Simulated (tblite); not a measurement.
# Geometry relaxation of C3H10BrPSi2 (part 1 of 3)

The run: geometry relaxation of C3H10BrPSi2. Method and program: GFN2-xTB geometry optimisation, gas phase (tblite 0.8.0).

It belongs to a series of runs on one base structure; here: H on Si replaced by Br.

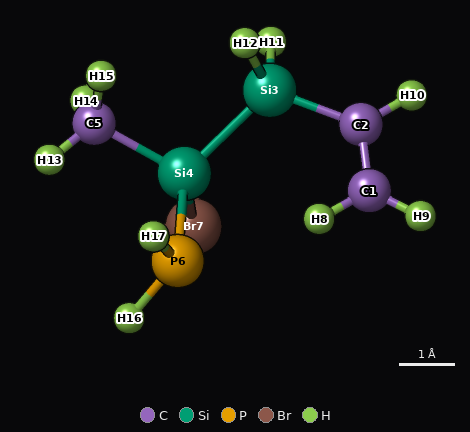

*The starting structure (ball-and-stick view, seen at a tilt; atoms are numbered from 1 in the order of the input).*

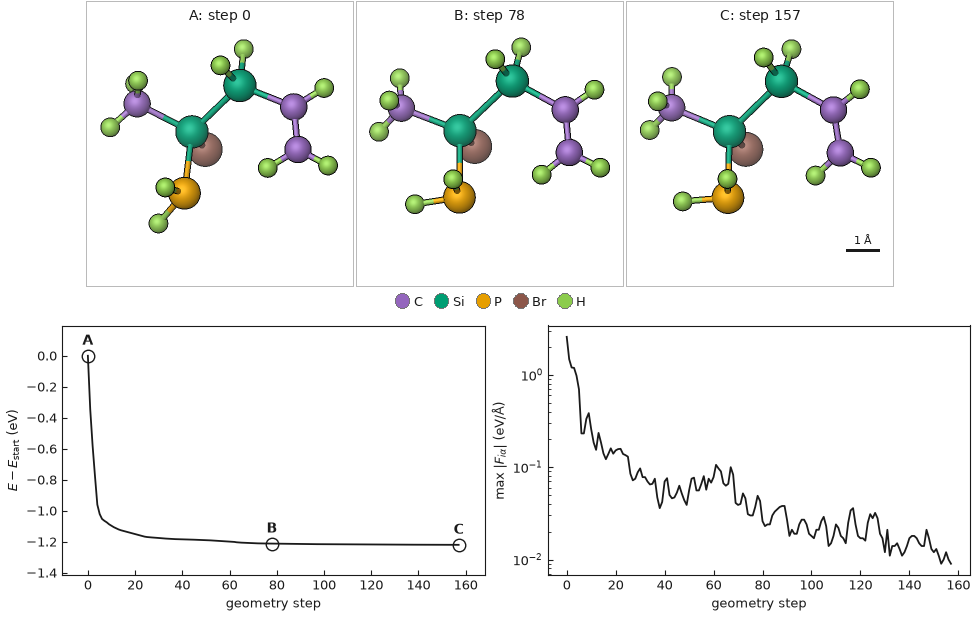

*Frames of the relaxation (ball-and-stick view, seen at a tilt) above the curves, on which the letters mark them (steps are counted from 0).*

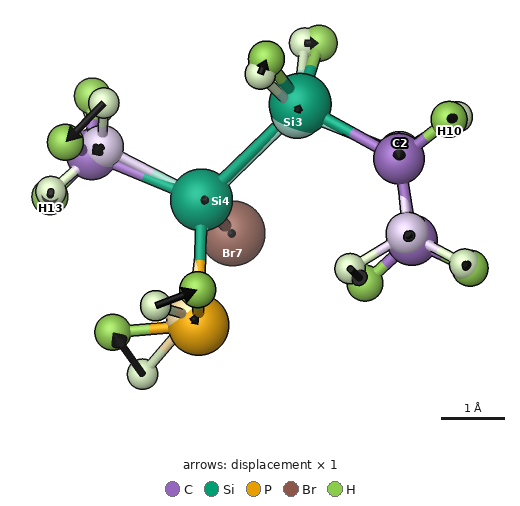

*Start (faint) and end (solid) with the displacements as black arrows, at true length (ball-and-stick view, seen at a tilt). The two geometries are laid on each other by the best rigid fit.*

After 157 geometry steps the energy has fallen by 1.220 eV. Largest force component: 2.6 eV/Å at the start, 0.009 eV/Å at the end. The largest move after the best rigid fit is that of H16, 1.12 Å. By element the largest moves are H 1.12 Å, C 0.26 Å, P 0.17 Å, Si 0.14 Å, Br 0.10 Å. Among the contacts that change: Si3–Si4 2.204 → 2.342 Å, C2–Si3 1.799 → 1.881 Å, P6–H16 1.453 → 1.382 Å, Si4–P6 2.196 → 2.258 Å. Among the angles that change: Si4–P6–H17 114.0° → 93.1°, H16–P6–H17 110.4° → 92.3°, Si4–P6–H16 108.5° → 95.1°. (Atoms are counted from 1 in the order of the input.)

The input that produced these results follows, with the program's output.

**The input**
```
{"job": {"kind": "relax", "xc": "GFN2-xTB", "basis": "xTB"}, "charge": 0, "multiplicity": 1}
C      2.575400    -0.729300     0.691800
C      2.519400     0.306500    -0.168800
Si     0.921800     1.044000    -0.541700
Si    -0.817100    -0.309300    -0.482600
C     -2.337500     0.798500    -0.552000
P     -1.014400    -1.462400     1.376300
Br    -0.900900    -1.755100    -2.211300
H      1.627900    -1.044400     1.104500
H      3.463000    -1.237100     0.986600
H      3.477100     0.639200    -0.577000
H      0.960300     1.597400    -1.927200
H      0.646200     2.202400     0.347100
H     -3.197400     0.338400    -0.055300
H     -2.516400     0.965900    -1.644200
H     -2.063200     1.789100    -0.077700
H     -2.040000    -2.473400     1.185200
H     -1.311300    -0.658400     2.536500
```

The first line tells a small driver script what to run in tblite; the rest is the geometry in Å.

Command:
```bash
OMP_NUM_THREADS=1 python <driver script> task.json out
```

**The program's output**
```
step      E/eV     max force
  0    -585.58702    3.182
  1    -585.93312    1.946
  2    -586.16660    1.528
  3    -586.36186    1.243
  4    -586.54754    1.071
  5    -586.60829    0.738
  6    -586.63986    0.319
  7    -586.65192    0.244
  8    -586.66185    0.340
  9    -586.67451    0.394
 10    -586.68421    0.265
 11    -586.69309    0.202
 12    -586.70062    0.170
 13    -586.70746    0.243
 14    -586.71287    0.188
 15    -586.71699    0.144
 16    -586.72103    0.140
 17    -586.72534    0.170
 18    -586.72957    0.187
 19    -586.73352    0.156
 20    -586.73727    0.152
 21    -586.74120    0.162
 22    -586.74567    0.189
 23    -586.75020    0.164
 24    -586.75387    0.159
 25    -586.75639    0.135
 26    -586.75800    0.092
 27    -586.75917    0.078
 28    -586.76022    0.081
 29    -586.76135    0.103
 30    -586.76269    0.113
 31    -586.76411    0.094
 32    -586.76539    0.085
 33    -586.76648    0.079
 34    -586.76750    0.081
 35    -586.76854    0.101
 36    -586.76943    0.088
 37    -586.77003    0.054
 38    -586.77044    0.053
 39    -586.77086    0.054
 40    -586.77141    0.074
 41    -586.77198    0.077
 42    -586.77244    0.053
 43    -586.77277    0.048
 44    -586.77315    0.051
 45    -586.77373    0.057
 46    -586.77453    0.070
 47    -586.77531    0.060
 48    -586.77586    0.046
 49    -586.77626    0.046
 50    -586.77668    0.073
 51    -586.77730    0.094
 52    -586.77813    0.096
 53    -586.77905    0.073
 54    -586.77995    0.068
 55    -586.78082    0.078
 56    -586.78171    0.083
 57    -586.78264    0.067
 58    -586.78343    0.077
 59    -586.78413    0.087
 60    -586.78502    0.087
 61    -586.78663    0.119
 62    -586.78803    0.127
 63    -586.79043    0.109
 64    -586.79179    0.074
 65    -586.79274    0.071
 66    -586.79349    0.091
 67    -586.79428    0.105
 68    -586.79532    0.083
 69    -586.79620    0.049
 70    -586.79648    0.047
 71    -586.79690    0.045
 72    -586.79736    0.055
 73    -586.79780    0.049
 74    -586.79806    0.034
 75    -586.79819    0.036
 76    -586.79833    0.043
 77    -586.79848    0.049
 78    -586.79891    0.056
 79    -586.79915    0.047
 80    -586.79945    0.028
 81    -586.79959    0.029
 82    -586.79969    0.032
 83    -586.79982    0.033
 84    -586.80002    0.036
 85    -586.80023    0.041
 86    -586.80043    0.044
 87    -586.80068    0.042
 88    -586.80104    0.046
 89    -586.80151    0.048
 90    -586.80189    0.032
 91    -586.80206    0.025
 92    -586.80213    0.025
 93    -586.80218    0.023
 94    -586.80226    0.027
 95    -586.80237    0.032
 96    -586.80247    0.034
 97    -586.80257    0.033
 98    -586.80267    0.026
 99    -586.80275    0.023
100    -586.80283    0.022
101    -586.80289    0.021
102    -586.80296    0.021
103    -586.80302    0.022
104    -586.80309    0.028
105    -586.80318    0.029
106    -586.80326    0.024
107    -586.80332    0.016
108    -586.80337    0.017
109    -586.80342    0.020
110    -586.80349    0.024
111    -586.80361    0.023
112    -586.80371    0.020
113    -586.80376    0.017
114    -586.80381    0.018
115    -586.80389    0.027
116    -586.80405    0.037
117    -586.80431    0.039
118    -586.80455    0.032
119    -586.80468    0.024
120    -586.80473    0.020
121    -586.80477    0.017
122    -586.80482    0.017
123    -586.80491    0.026
124    -586.80501    0.032
125    -586.80516    0.029
126    -586.80532    0.032
127    -586.80544    0.028
128    -586.80553    0.022
129    -586.80560    0.018
130    -586.80564    0.012
131    -586.80566    0.024
132    -586.80569    0.012
133    -586.80572    0.014
134    -586.80576    0.014
135    -586.80582    0.019
136    -586.80588    0.018
137    -586.80594    0.014
138    -586.80598    0.018
139    -586.80603    0.023
140    -586.80609    0.023
141    -586.80617    0.024
142    -586.80625    0.018
143    -586.80632    0.018
144    -586.80637    0.017
145    -586.80642    0.018
146    -586.80647    0.018
147    -586.80652    0.025
148    -586.80655    0.020
149    -586.80660    0.016
150    -586.80665    0.016
151    -586.80668    0.015
152    -586.80671    0.014
153    -586.80673    0.012
154    -586.80676    0.010
155    -586.80679    0.013
156    -586.80682    0.010
157    -586.80684    0.010
```

**Trajectory as extended XYZ (Å, eV, eV/Å), 28 of the 158 frames kept, from step=0 to step=157**
```
17
Properties=species:S:1:pos:R:3:forces:R:3 step=0 energy=-585.58702
C     2.5754   -0.7293    0.6918   -0.6960   1.1090  -0.7880
C     2.5194    0.3065   -0.1688    2.3820  -1.7670   1.1540
Si    0.9218    1.0440   -0.5417    0.0660   2.5790  -1.0680
Si   -0.8171   -0.3093   -0.4826   -1.4900  -0.9080   0.2060
C    -2.3375    0.7985   -0.5520    0.0720   1.0510  -0.8000
P    -1.0144   -1.4624    1.3763    0.7190  -1.8880   1.2870
Br   -0.9009   -1.7551   -2.2113   -0.0350   0.0060   0.2010
H     1.6279   -1.0444    1.1045    0.2150  -0.4210   0.2780
H     3.4630   -1.2371    0.9866    0.3150  -0.1510   0.1040
H     3.4771    0.6392   -0.5770   -0.4310   0.1120  -0.0540
H     0.9603    1.5974   -1.9272    0.0190  -0.0410   0.3060
H     0.6462    2.2024    0.3471    0.0590  -0.1830  -0.1170
H    -3.1974    0.3384   -0.0553    0.0980   0.4410  -0.3310
H    -2.5164    0.9659   -1.6442   -0.4330   0.1790   1.0380
H    -2.0632    1.7891   -0.0777   -0.6560  -1.0810  -0.5260
H    -2.0400   -2.4734    1.1852    0.3570   1.4670   0.3910
H    -1.3113   -0.6584    2.5365   -0.5610  -0.5030  -1.2810
17
Properties=species:S:1:pos:R:3:forces:R:3 step=6 energy=-586.63986
C     2.5802   -0.7311    0.6996    0.0730  -0.0060   0.0050
C     2.5725    0.2888   -0.1477    0.0130  -0.0200   0.0220
Si    0.9601    1.1360   -0.5904   -0.2050   0.0260  -0.1070
Si   -0.8429   -0.3573   -0.3863    0.1770   0.0940   0.0640
C    -2.3539    0.8012   -0.5854   -0.1430   0.0400   0.1000
P    -0.8347   -1.6771    1.4900   -0.2270   0.0560  -0.2170
Br   -0.9167   -1.7676   -2.1861   -0.0440   0.0660   0.2320
H     1.6585   -1.0991    1.1419    0.2240   0.0250  -0.0250
H     3.4754   -1.2539    0.9999    0.0310   0.0340  -0.0310
H     3.4977    0.6479   -0.5908   -0.0860  -0.1150   0.1310
H     0.9766    1.6428   -1.9746    0.0750   0.0270   0.1920
H     0.6571    2.2322    0.3561    0.1380  -0.0280  -0.1670
H    -3.2366    0.4010   -0.0970   -0.1560  -0.0190  -0.0570
H    -2.6054    1.0174   -1.6242    0.0740  -0.1340   0.1280
H    -2.1258    1.7528   -0.1032   -0.0440  -0.0900  -0.0420
H    -2.0563   -2.2885    1.2495    0.0130   0.0700   0.0000
H    -1.4128   -0.7334    2.3388    0.0850  -0.0250  -0.2290
17
Properties=species:S:1:pos:R:3:forces:R:3 step=12 energy=-586.70062
C     2.6050   -0.7349    0.7036   -0.0090  -0.0550   0.0490
C     2.5618    0.2825   -0.1419    0.1470  -0.0650   0.0270
Si    0.9576    1.1345   -0.5981   -0.0370  -0.0680   0.0240
Si   -0.8504   -0.3283   -0.3642    0.1540  -0.0060   0.0490
C    -2.3829    0.7836   -0.5555   -0.1090   0.1050  -0.0470
P    -0.8494   -1.6918    1.4362   -0.0770  -0.0100   0.0630
Br   -0.9328   -1.7547   -2.1098   -0.0280  -0.1220  -0.1150
H     1.7035   -1.1173    1.1597    0.0040  -0.0780   0.0630
H     3.5124   -1.2427    0.9887    0.0610   0.0460  -0.0250
H     3.4918    0.6323   -0.5691    0.0090   0.0610  -0.0600
H     1.0051    1.6698   -1.9555    0.0430   0.0150  -0.0910
H     0.7021    2.2497    0.3143    0.0330   0.1520   0.0690
H    -3.2920    0.3958   -0.1108   -0.0630  -0.0760   0.0860
H    -2.5918    0.9753   -1.6018   -0.0270  -0.0090  -0.1260
H    -2.1584    1.7426   -0.0986   -0.1220   0.0620   0.0960
H    -2.0915   -2.2598    1.2347   -0.0640  -0.0020  -0.1140
H    -1.3972   -0.7246    2.2582    0.0860   0.0510   0.0520
17
Properties=species:S:1:pos:R:3:forces:R:3 step=17 energy=-586.72534
C     2.6243   -0.7473    0.7142    0.0540   0.0470  -0.0370
C     2.5727    0.2696   -0.1337   -0.0860   0.0590  -0.0070
Si    0.9690    1.1413   -0.5945    0.0680  -0.0080   0.0720
Si   -0.8471   -0.3142   -0.3543   -0.1390   0.0140  -0.0970
C    -2.4141    0.7860   -0.5497    0.0860  -0.1030   0.0180
P    -0.8763   -1.7053    1.4262    0.0620   0.0320  -0.0350
Br   -0.9487   -1.7775   -2.0993   -0.0050   0.0570   0.0290
H     1.7353   -1.1487    1.1846    0.0690   0.0000  -0.0200
H     3.5508   -1.2297    0.9817    0.0240  -0.0310   0.0260
H     3.4931    0.6374   -0.5728   -0.0210  -0.0450   0.0290
H     1.0326    1.6768   -1.9571    0.0270  -0.0490  -0.0090
H     0.7396    2.2877    0.3019    0.0360  -0.0160  -0.0110
H    -3.3200    0.3751   -0.1049    0.0900  -0.0430  -0.0730
H    -2.5986    0.9555   -1.6090   -0.0870   0.0600   0.0940
H    -2.2224    1.7485   -0.0773   -0.0820  -0.0350  -0.0610
H    -2.1301   -2.2392    1.1916   -0.0640   0.0940  -0.0120
H    -1.3672   -0.7040    2.2425   -0.0330  -0.0330   0.0930
17
Properties=species:S:1:pos:R:3:forces:R:3 step=23 energy=-586.75020
C     2.6692   -0.7534    0.7227   -0.0040  -0.0260   0.0150
C     2.5790    0.2664   -0.1171    0.0210  -0.0200  -0.0090
Si    0.9796    1.1423   -0.5750    0.0550   0.0950  -0.0740
Si   -0.8621   -0.2912   -0.3742    0.0940   0.1060   0.0820
C    -2.4416    0.7707   -0.5501   -0.1390   0.0500  -0.0520
P    -0.9029   -1.6922    1.3956   -0.0890  -0.0070   0.0200
Br   -0.9705   -1.7746   -2.0871    0.0060   0.0230  -0.0580
H     1.8015   -1.1830    1.2038   -0.0280   0.0150   0.0150
H     3.6082   -1.2210    0.9766    0.0160   0.0070  -0.0250
H     3.4906    0.6336   -0.5715    0.0260   0.0430   0.0030
H     1.0804    1.6475   -1.9556   -0.0090  -0.0760   0.1010
H     0.8006    2.3262    0.2911   -0.0110  -0.1220  -0.0440
H    -3.3209    0.2986   -0.1216   -0.0450  -0.0660   0.0300
H    -2.6576    0.9663   -1.5950   -0.0210  -0.0170  -0.1120
H    -2.3243    1.7390   -0.0707    0.0610  -0.0350   0.0890
H    -2.1897   -2.1486    1.1448    0.0530   0.0670   0.0530
H    -1.3464   -0.7146    2.2734    0.0140  -0.0360  -0.0310
17
Properties=species:S:1:pos:R:3:forces:R:3 step=29 energy=-586.76135
C     2.6922   -0.7592    0.7269    0.0050  -0.0180   0.0140
C     2.5923    0.2608   -0.1109    0.0660  -0.0060   0.0100
Si    1.0031    1.1420   -0.5715   -0.0880  -0.0320  -0.0420
Si   -0.8642   -0.2540   -0.3726    0.0290  -0.0840   0.0030
C    -2.4751    0.7624   -0.5599   -0.0100   0.0010   0.0160
P    -0.9222   -1.6836    1.3792   -0.0280   0.0270   0.0000
Br   -0.9755   -1.7496   -2.0882    0.0330   0.0670  -0.0120
H     1.8311   -1.1934    1.2156   -0.0220   0.0040  -0.0040
H     3.6391   -1.2169    0.9674    0.0090  -0.0230   0.0080
H     3.4982    0.6403   -0.5654    0.0660   0.0090  -0.0080
H     1.1048    1.6181   -1.9522    0.0070   0.0010  -0.0490
H     0.8256    2.3219    0.2835   -0.0180   0.0240   0.0440
H    -3.3324    0.2485   -0.1315   -0.0400  -0.0050  -0.0190
H    -2.6971    0.9669   -1.6045    0.0060   0.0030   0.0240
H    -2.3701    1.7158   -0.0481   -0.0430   0.0060   0.0010
H    -2.2238   -2.0855    1.1352   -0.0030   0.0020   0.0220
H    -1.3331   -0.7224    2.2870    0.0300   0.0250  -0.0090
17
Properties=species:S:1:pos:R:3:forces:R:3 step=35 energy=-586.76854
C     2.7108   -0.7621    0.7264   -0.0100   0.0120  -0.0070
C     2.6175    0.2624   -0.1090   -0.0140  -0.0040   0.0040
Si    1.0136    1.1334   -0.5804    0.0490  -0.0660   0.0580
Si   -0.8686   -0.2481   -0.3676   -0.0400   0.0600  -0.0210
C    -2.5003    0.7485   -0.5557    0.0080  -0.0080   0.0140
P    -0.9411   -1.6773    1.3790    0.0590  -0.0120   0.0010
Br   -0.9547   -1.6971   -2.1140    0.0180  -0.0200  -0.0490
H     1.8440   -1.1908    1.2133    0.0140   0.0060  -0.0410
H     3.6541   -1.2301    0.9695   -0.0370   0.0290   0.0010
H     3.5308    0.6438   -0.5550   -0.0530  -0.0220   0.0100
H     1.1198    1.5925   -1.9687   -0.0040   0.0070   0.0110
H     0.8266    2.3050    0.2890    0.0030   0.0110  -0.0240
H    -3.3599    0.2162   -0.1515    0.0240  -0.0210  -0.0060
H    -2.7162    0.9679   -1.5991    0.0410   0.0030   0.0210
H    -2.4232    1.6955   -0.0269   -0.0180  -0.0020   0.0040
H    -2.2532   -2.0439    1.1491   -0.0440   0.0000   0.0320
H    -1.3071   -0.7039    2.2916    0.0030   0.0270  -0.0090
17
Properties=species:S:1:pos:R:3:forces:R:3 step=41 energy=-586.77198
C     2.7140   -0.7645    0.7265   -0.0010  -0.0050  -0.0070
C     2.6249    0.2597   -0.1076   -0.0390  -0.0010  -0.0110
Si    1.0185    1.1191   -0.5746    0.0040   0.0760  -0.0110
Si   -0.8736   -0.2420   -0.3731   -0.0050  -0.0410   0.0060
C    -2.5095    0.7431   -0.5503    0.0000  -0.0020  -0.0060
P    -0.9442   -1.6716    1.3761   -0.0400  -0.0120   0.0010
Br   -0.9359   -1.6728   -2.1427   -0.0020   0.0130   0.0140
H     1.8422   -1.1938    1.2002   -0.0090  -0.0270   0.0100
H     3.6553   -1.2286    0.9752    0.0110  -0.0180   0.0240
H     3.5357    0.6430   -0.5525   -0.0040   0.0040   0.0030
H     1.1249    1.5797   -1.9628   -0.0030   0.0010   0.0010
H     0.8290    2.3009    0.2812    0.0100  -0.0030  -0.0090
H    -3.3639    0.1911   -0.1630    0.0020  -0.0210  -0.0200
H    -2.7101    0.9722   -1.5934   -0.0140   0.0190  -0.0140
H    -2.4571    1.6850   -0.0101    0.0200  -0.0100   0.0170
H    -2.2695   -2.0225    1.1751    0.0430   0.0150   0.0170
H    -1.2876   -0.6860    2.2863    0.0270   0.0120  -0.0180
17
Properties=species:S:1:pos:R:3:forces:R:3 step=47 energy=-586.77531
C     2.7133   -0.7756    0.7256   -0.0260  -0.0080   0.0230
C     2.6172    0.2496   -0.1070    0.0220   0.0120   0.0310
Si    1.0192    1.1261   -0.5721   -0.0400  -0.0310  -0.0290
Si   -0.8758   -0.2426   -0.3777    0.0400   0.0370  -0.0110
C    -2.5191    0.7308   -0.5529    0.0010  -0.0150  -0.0010
P    -0.9498   -1.6698    1.3728    0.0520   0.0290   0.0000
Br   -0.9181   -1.6400   -2.1673   -0.0080  -0.0350  -0.0160
H     1.8435   -1.2187    1.1906   -0.0310  -0.0070   0.0110
H     3.6559   -1.2301    0.9920   -0.0060   0.0080  -0.0440
H     3.5276    0.6435   -0.5437    0.0110   0.0020   0.0090
H     1.1315    1.5709   -1.9649   -0.0080   0.0110   0.0010
H     0.8430    2.3155    0.2733    0.0060   0.0020   0.0060
H    -3.3654    0.1465   -0.1962   -0.0230   0.0050  -0.0140
H    -2.7152    0.9926   -1.5902    0.0200   0.0140   0.0240
H    -2.4881    1.6522    0.0241    0.0030  -0.0240  -0.0040
H    -2.2856   -1.9838    1.2161   -0.0390  -0.0020  -0.0140
H    -1.2411   -0.6551    2.2675    0.0270   0.0010   0.0280
17
Properties=species:S:1:pos:R:3:forces:R:3 step=52 energy=-586.77813
C     2.6937   -0.7810    0.7285    0.0040   0.0100  -0.0240
C     2.6063    0.2504   -0.0983   -0.0180  -0.0010  -0.0080
Si    1.0123    1.1297   -0.5784    0.0520  -0.0060   0.0250
Si   -0.8681   -0.2456   -0.3882   -0.0520  -0.0480  -0.0130
C    -2.5152    0.7193   -0.5550   -0.0130   0.0210  -0.0010
P    -0.9381   -1.6599    1.3744   -0.0350  -0.0140   0.0000
Br   -0.9085   -1.6374   -2.1867   -0.0050  -0.0170   0.0290
H     1.8216   -1.2326    1.1850    0.0270   0.0350  -0.0100
H     3.6400   -1.2324    0.9886   -0.0390  -0.0160  -0.0050
H     3.5205    0.6428   -0.5308   -0.0110  -0.0080   0.0430
H     1.1229    1.5765   -1.9691    0.0080   0.0180  -0.0220
H     0.8445    2.3181    0.2710   -0.0120  -0.0010  -0.0040
H    -3.3681    0.1293   -0.2227    0.0150   0.0100  -0.0130
H    -2.7020    1.0154   -1.5839    0.0170  -0.0080  -0.0170
H    -2.4835    1.6256    0.0443   -0.0250  -0.0060   0.0340
H    -2.2835   -1.9722    1.2431    0.0770   0.0570  -0.0020
H    -1.2019   -0.6340    2.2684    0.0110  -0.0250  -0.0110
```

Cost: the GFN2-xTB geometry optimisation behind this (17 atoms in its input) took 2.8 s of wall time on one thread of Arm Neoverse N1, with a peak memory of 0.18 GiB. The host was shared with other jobs.
